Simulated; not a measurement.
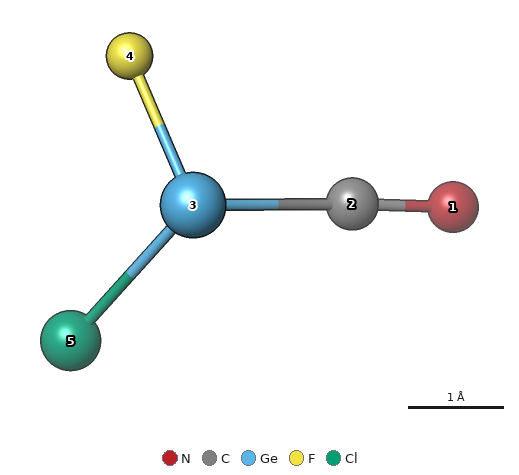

The starting structure (ball-and-stick view, seen at a tilt; atoms are numbered from 1 in the order of the input). Sticks mark near contacts.

# Geometry relaxation of CClFGeN

- system: CClFGeN, multiplicity 2, SMILES N#[C][Ge]([F])[Cl]
- method: HF/3-21G, UHF

The geometry comes from this level: PBE0-D4/def2-TZVP. Figures and captions count atoms from 1; the log counts them from 0 in places.

Output
```
The last accepted step is kept in runs//last_step.txt (removed where the run ends without a failure and the disk answers)
Functional definition: HF
  name "HF"
  exchange = exact_x
  correlation = 0
765 factors; integrals over basis functions are off by at most 1.1e-4 eV
mean field evaluation 1: about -73832.4228 eV, gradient 2.6e1 eV
mean field evaluation 2: about -73832.4371 eV, gradient 2.6e1 eV
mean field evaluation 4: about -73836.0183 eV, gradient 3.0e0 eV
mean field evaluation 8: about -73836.1260 eV, gradient 1.1e-1 eV
mean field evaluation 16: about -73836.1269 eV, gradient 9.1e-7 eV
mean field evaluation 32: about -73836.0452 eV, gradient 6.9e-1 eV
mean field -73836.12688563 eV, -2713.4276151225 hartree, gradient 9.1e-7 eV, S^2 0.761262; 0 other end points of the search recorded, 0 dependent functions left out
the calculation of the forces begins
reference -73836.12688563 eV, -2713.4276151225 hartree; 36, 35 occupied and 27, 28 virtual orbitals, 765 factors
relax step   1: F+E_penalty+E_count = -73836.12688563 eV  Δ(F+E_penalty+E_count) = +0.000e0 eV  max|allowed force component| = 2.092e0 eV/Å  Δτ_max = 0.0000 Å  (119 SCF iters, accepted)
these checks for a lower state are left out or cut short: starts, cluster_reference, orbital_swaps, neighbouring_geometries, increment
765 factors; integrals over basis functions are off by at most 1.2e-4 eV
mean field evaluation 64: about -73836.2339 eV, gradient 2.4e-5 eV
mean field -73836.23394009 eV, -2713.4315493015 hartree, gradient 2.8e-6 eV, S^2 0.758047; 0 other end points of the search recorded, 0 dependent functions left out
the calculation of the forces begins
reference -73836.23394009 eV, -2713.4315493015 hartree; 36, 35 occupied and 27, 28 virtual orbitals, 765 factors
relax step   2: F+E_penalty+E_count = -73836.23394009 eV  Δ(F+E_penalty+E_count) = -1.071e-1 eV  max|allowed force component| = 6.167e-1 eV/Å  Δτ_max = 0.0775 Å  (79 SCF iters, accepted)
these checks for a lower state are left out or cut short: starts, cluster_reference, orbital_swaps, neighbouring_geometries, increment
765 factors; integrals over basis functions are off by at most 1.1e-4 eV
mean field -73836.24630297 eV, -2713.4320036289 hartree, gradient 2.3e-5 eV, S^2 0.757514; 0 other end points of the search recorded, 0 dependent functions left out
the calculation of the forces begins
reference -73836.24630297 eV, -2713.4320036289 hartree; 36, 35 occupied and 27, 28 virtual orbitals, 765 factors
relax step   3: F+E_penalty+E_count = -73836.24630297 eV  Δ(F+E_penalty+E_count) = -1.236e-2 eV  max|allowed force component| = 2.920e-1 eV/Å  Δτ_max = 0.0292 Å  (48 SCF iters, accepted)
these checks for a lower state are left out or cut short: starts, cluster_reference, orbital_swaps, neighbouring_geometries, increment
765 factors; integrals over basis functions are off by at most 1.1e-4 eV
mean field -73836.24803201 eV, -2713.4320671697 hartree, gradient 1.9e-5 eV, S^2 0.757349; 0 other end points of the search recorded, 0 dependent functions left out
the calculation of the forces begins
reference -73836.24803201 eV, -2713.4320671697 hartree; 36, 35 occupied and 27, 28 virtual orbitals, 765 factors
relax step   4: F+E_penalty+E_count = -73836.24803201 eV  Δ(F+E_penalty+E_count) = -1.729e-3 eV  max|allowed force component| = 1.169e-1 eV/Å  Δτ_max = 0.0070 Å  (46 SCF iters, accepted)
these checks for a lower state are left out or cut short: starts, cluster_reference, orbital_swaps, neighbouring_geometries, increment
765 factors; integrals over basis functions are off by at most 1.1e-4 eV
mean field -73836.24893916 eV, -2713.4321005072 hartree, gradient 1.8e-5 eV, S^2 0.757155; 0 other end points of the search recorded, 0 dependent functions left out
the calculation of the forces begins
reference -73836.24893916 eV, -2713.4321005072 hartree; 36, 35 occupied and 27, 28 virtual orbitals, 765 factors
relax step   5: F+E_penalty+E_count = -73836.24893916 eV  Δ(F+E_penalty+E_count) = -9.072e-4 eV  max|allowed force component| = 8.174e-2 eV/Å  Δτ_max = 0.0061 Å  (48 SCF iters, accepted)
these checks for a lower state are left out or cut short: starts, cluster_reference, orbital_swaps, neighbouring_geometries, increment
765 factors; integrals over basis functions are off by at most 1.1e-4 eV
mean field evaluation 96: about -73836.2495 eV, gradient 1.9e-5 eV
mean field -73836.24947250 eV, -2713.4321201070 hartree, gradient 1.9e-5 eV, S^2 0.756877; 0 other end points of the search recorded, 0 dependent functions left out
the calculation of the forces begins
reference -73836.24947250 eV, -2713.4321201070 hartree; 36, 35 occupied and 27, 28 virtual orbitals, 765 factors
relax step   6: F+E_penalty+E_count = -73836.24947250 eV  Δ(F+E_penalty+E_count) = -5.333e-4 eV  max|allowed force component| = 8.519e-2 eV/Å  Δτ_max = 0.0059 Å  (48 SCF iters, accepted)
these checks for a lower state are left out or cut short: starts, cluster_reference, orbital_swaps, neighbouring_geometries, increment
765 factors; integrals over basis functions are off by at most 1.1e-4 eV
mean field -73836.24972536 eV, -2713.4321293994 hartree, gradient 1.9e-5 eV, S^2 0.756617; 0 other end points of the search recorded, 0 dependent functions left out
the calculation of the forces begins
reference -73836.24972536 eV, -2713.4321293994 hartree; 36, 35 occupied and 27, 28 virtual orbitals, 765 factors
relax step   7: F+E_penalty+E_count = -73836.24972536 eV  Δ(F+E_penalty+E_count) = -2.529e-4 eV  max|allowed force component| = 4.453e-2 eV/Å  Δτ_max = 0.0049 Å  (48 SCF iters, accepted)
these checks for a lower state are left out or cut short: starts, cluster_reference, orbital_swaps, neighbouring_geometries, increment
765 factors; integrals over basis functions are off by at most 1.1e-4 eV
mean field -73836.24977499 eV, -2713.4321312234 hartree, gradient 1.8e-5 eV, S^2 0.756521; 0 other end points of the search recorded, 0 dependent functions left out
the calculation of the forces begins
reference -73836.24977499 eV, -2713.4321312234 hartree; 36, 35 occupied and 27, 28 virtual orbitals, 765 factors
relax step   8: F+E_penalty+E_count = -73836.24977499 eV  Δ(F+E_penalty+E_count) = -4.963e-5 eV  max|allowed force component| = 8.673e-3 eV/Å  Δτ_max = 0.0019 Å  (49 SCF iters, accepted)
these checks for a lower state are left out or cut short: starts, cluster_reference, orbital_swaps, neighbouring_geometries, increment
765 factors; integrals over basis functions are off by at most 1.1e-4 eV
mean field -73836.24977888 eV, -2713.4321313660 hartree, gradient 1.8e-5 eV, S^2 0.756515; 0 other end points of the search recorded, 0 dependent functions left out
the calculation of the forces begins
reference -73836.24977888 eV, -2713.4321313660 hartree; 36, 35 occupied and 27, 28 virtual orbitals, 765 factors
relax step   9: F+E_penalty+E_count = -73836.24977888 eV  Δ(F+E_penalty+E_count) = -3.881e-6 eV  max|allowed force component| = 1.034e-3 eV/Å  Δτ_max = 0.0005 Å  (50 SCF iters, accepted)
765 factors; integrals over basis functions are off by at most 1.1e-4 eV
mean field evaluation 128: about -73836.2243 eV, gradient 1.7e0 eV
mean field evaluation 160: about -73836.1778 eV, gradient 7.5e-1 eV
```

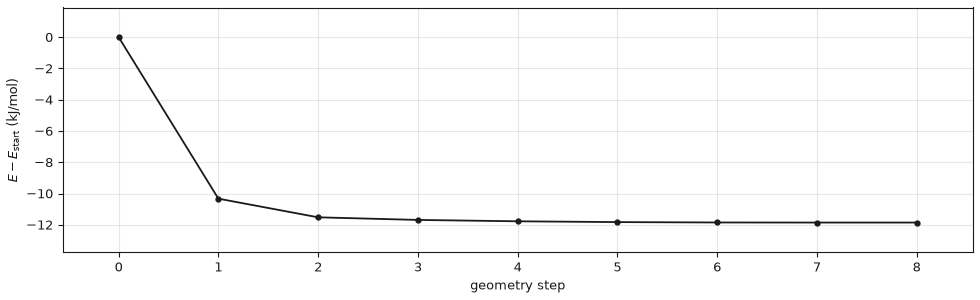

Progress of the relaxation, step by step (the first geometry is step 0 here and step 1 in the log).

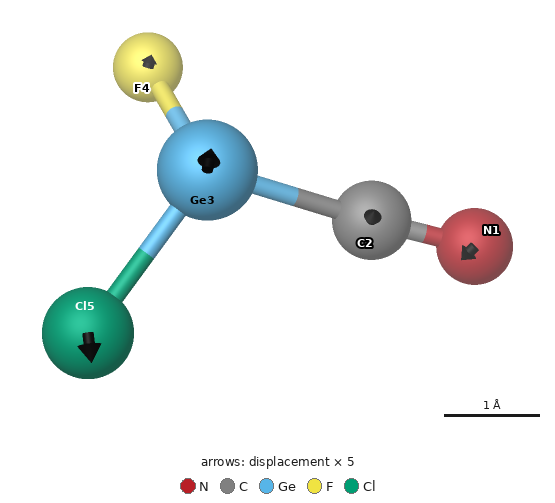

The starting structure with the displacements as black arrows, magnified 5 times (ball-and-stick view, seen at a tilt). The two geometries are laid on each other by the best rigid fit. Over 8 geometry steps the energy falls by 11.9 kJ/mol. The largest force component goes from 2.1 to 0.001 eV/Å. The atom that moves furthest after the best rigid fit is Cl5 (0.065 Å). By element the largest moves are Cl 0.065 Å, Ge 0.059 Å, N 0.041 Å, C 0.035 Å, F 0.028 Å. Among the contacts that change: Ge3–Cl5 2.128 → 2.219 Å, Ge3–F4 1.725 → 1.686 Å, C2–Ge3 1.929 → 1.913 Å, N1–C2 1.153 → 1.143 Å. Among the angles that change: N1–C2–Ge3 173.2° → 177.4°, C2–Ge3–F4 104.9° → 107.6°. (Atoms are counted from 1 in the order of the input.)

```
mean field -73836.24977888 eV, -2713.4321313660 hartree, gradient 1.8e-5 eV, S^2 0.756515; 1 other end points of the search recorded, 0 dependent functions left out
the calculation of the forces begins
reference -73836.24977888 eV, -2713.4321313660 hartree; 36, 35 occupied and 27, 28 virtual orbitals, 765 factors
Total energy: -73836.24977888 eV, -2713.4321313660 hartree
Atom 0 at     1.161669    -1.291549     1.565391 Å, force     0.000654     0.000673    -0.000235 eV/Å
Atom 1 at     0.662338    -0.769475     0.680205 Å, force    -0.001034    -0.000899     0.000034 eV/Å
Atom 2 at    -0.103862     0.084077    -0.850256 Å, force    -0.000300    -0.000633     0.000322 eV/Å
Atom 3 at    -1.726557    -0.367580    -0.926913 Å, force     0.000456     0.000021    -0.000191 eV/Å
Atom 4 at     0.056112     2.270926    -0.509926 Å, force     0.000223     0.000838     0.000070 eV/Å
Dipole moment:     0.126954    -0.251833    -0.596675 e Å
```

Trajectory as extended XYZ (Å, eV, eV/Å), 9 frames, from step=1 to step=9
```
5
Properties=species:S:1:pos:R:3:forces:R:3 step=1 energy=-73836.12689
N     1.1698   -1.3329    1.5570   -0.6969   0.7151  -0.8622
C     0.6477   -0.7550    0.7073    0.7551  -0.5738   0.5015
Ge   -0.0632    0.1272   -0.8534   -1.5223  -2.0925   0.2383
F    -1.7221   -0.3430   -0.9134    1.3046   0.3206  -0.0961
Cl    0.0175    2.2301   -0.5390    0.1595   1.6306   0.2186
5
Properties=species:S:1:pos:R:3:forces:R:3 step=2 energy=-73836.23394
N     1.1782   -1.3286    1.5524    0.0357  -0.0635   0.1993
C     0.6520   -0.7693    0.7079   -0.0818   0.1842  -0.2727
Ge   -0.1042    0.1091   -0.8189   -0.5293  -0.4446  -0.1440
F    -1.7304   -0.3832   -0.9413    0.6167   0.2705   0.1182
Cl    0.0541    2.2984   -0.5416   -0.0413   0.0535   0.0993
5
Properties=species:S:1:pos:R:3:forces:R:3 step=3 energy=-73836.24630
N     1.1729   -1.3136    1.5576    0.0078  -0.0219   0.1440
C     0.6544   -0.7682    0.6988    0.0084   0.0390  -0.1831
Ge   -0.0978    0.0879   -0.8378   -0.2920  -0.0183  -0.0009
F    -1.7267   -0.3631   -0.9323    0.2632   0.0625   0.0227
Cl    0.0469    2.2833   -0.5277    0.0126  -0.0614   0.0172
5
Properties=species:S:1:pos:R:3:forces:R:3 step=4 energy=-73836.24803
N     1.1695   -1.3076    1.5592   -0.0188   0.0126   0.0755
C     0.6554   -0.7675    0.6937    0.0506  -0.0241  -0.0881
Ge   -0.0985    0.0838   -0.8428   -0.1169   0.0813   0.0140
F    -1.7242   -0.3612   -0.9291    0.0678  -0.0017  -0.0018
Cl    0.0475    2.2789   -0.5225    0.0172  -0.0682   0.0004
5
Properties=species:S:1:pos:R:3:forces:R:3 step=5 energy=-73836.24894
N     1.1664   -1.3026    1.5607   -0.0385   0.0394   0.0070
C     0.6570   -0.7671    0.6889    0.0695  -0.0585  -0.0019
Ge   -0.1008    0.0838   -0.8454    0.0155   0.0817   0.0044
F    -1.7229   -0.3632   -0.9274   -0.0586  -0.0286  -0.0095
Cl    0.0500    2.2755   -0.5184    0.0121  -0.0341   0.0000
5
Properties=species:S:1:pos:R:3:forces:R:3 step=6 energy=-73836.24947
N     1.1637   -1.2978    1.5627   -0.0345   0.0398  -0.0258
C     0.6595   -0.7676    0.6845    0.0521  -0.0538   0.0357
Ge   -0.1029    0.0846   -0.8472    0.0624   0.0390  -0.0074
F    -1.7236   -0.3658   -0.9269   -0.0852  -0.0266  -0.0063
Cl    0.0530    2.2729   -0.5146    0.0051   0.0016   0.0038
5
Properties=species:S:1:pos:R:3:forces:R:3 step=7 energy=-73836.24973
N     1.1619   -1.2936    1.5646   -0.0143   0.0202  -0.0214
C     0.6618   -0.7686    0.6813    0.0173  -0.0250   0.0273
Ge   -0.1040    0.0848   -0.8490    0.0409   0.0018  -0.0094
F    -1.7253   -0.3674   -0.9269   -0.0445  -0.0110  -0.0008
Cl    0.0553    2.2712   -0.5115    0.0006   0.0139   0.0043
5
Properties=species:S:1:pos:R:3:forces:R:3 step=8 energy=-73836.24978
N     1.1615   -1.2920    1.5653   -0.0013   0.0047  -0.0057
C     0.6625   -0.7693    0.6802    0.0002  -0.0052   0.0068
Ge   -0.1039    0.0844   -0.8500    0.0087  -0.0042  -0.0031
F    -1.7263   -0.3677   -0.9268   -0.0076  -0.0014   0.0003
Cl    0.0560    2.2710   -0.5103    0.0000   0.0060   0.0017
5
Properties=species:S:1:pos:R:3:forces:R:3 step=9 energy=-73836.24978
N     1.1617   -1.2915    1.5654    0.0007   0.0007  -0.0002
C     0.6623   -0.7695    0.6802   -0.0010  -0.0009   0.0000
Ge   -0.1039    0.0841   -0.8503   -0.0003  -0.0006   0.0003
F    -1.7266   -0.3676   -0.9269    0.0005   0.0000  -0.0002
Cl    0.0561    2.2709   -0.5099    0.0002   0.0008   0.0001
```

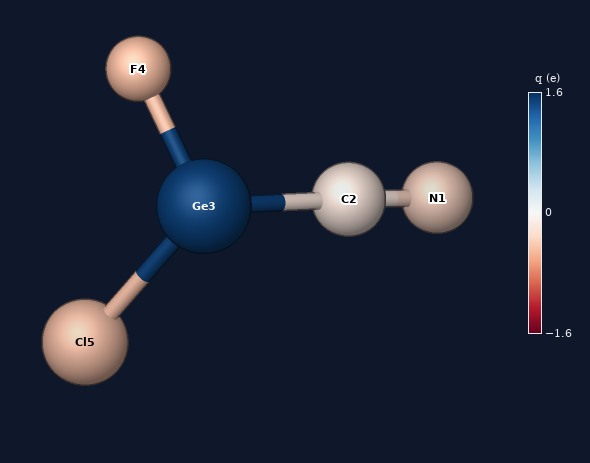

Mulliken charges, as the colour of each atom (ball-and-stick view, seen at a tilt; atoms are numbered from 1 in the order of the input). By element: N −0.36, C −0.20, Ge +1.51, F −0.48 and Cl −0.47 e.

The run was set up as follows.

Input file
```yaml
crystal:
  periodic: [false, false, false]
  atoms:
    - {symbol: "N", position_ang: [1.169800, -1.332900, 1.557000]}
    - {symbol: C, position_ang: [0.647700, -0.755000, 0.707300]}
    - {symbol: Ge, position_ang: [-0.063200, 0.127200, -0.853400]}
    - {symbol: F, position_ang: [-1.722100, -0.343000, -0.913400]}
    - {symbol: Cl, position_ang: [0.017500, 2.230100, -0.539000]}
basis:
  gaussian:
    orbitals: 3-21G.json
relax:
  f_tol: 0.002
output: {orbitals: {seedname: orbitals}}
hamiltonian:
  xc: hf
magnetization:
  spin_polarized: true
  initial_magnetization: 1
```

Launch command:
```bash
dft run molecule.yaml --threads 1 --pin off --max-ram 3480MiB --events-out events.jsonl --progress --plain --runs-dir runs
```

Results in brief

| quantity | value |
| --- | --- |
| outcome | converged |
| total energy | −2713.432131 hartree |
| basis functions | 63 |
| largest force | 0.001 eV/Å |
| ⟨S²⟩ | 0.757 |
| SCF solution under orbital rotations | stable |
| HOMO (either spin) | −11.19 eV |
| LUMO (either spin) | −1.23 eV |
| dipole moment | 3.17 D |
| hardware | 1 thread of Arm Neoverse V1, 112 GiB of memory available, shared host |
| wall time | 31 s |
| peak memory | 0.2 GiB |
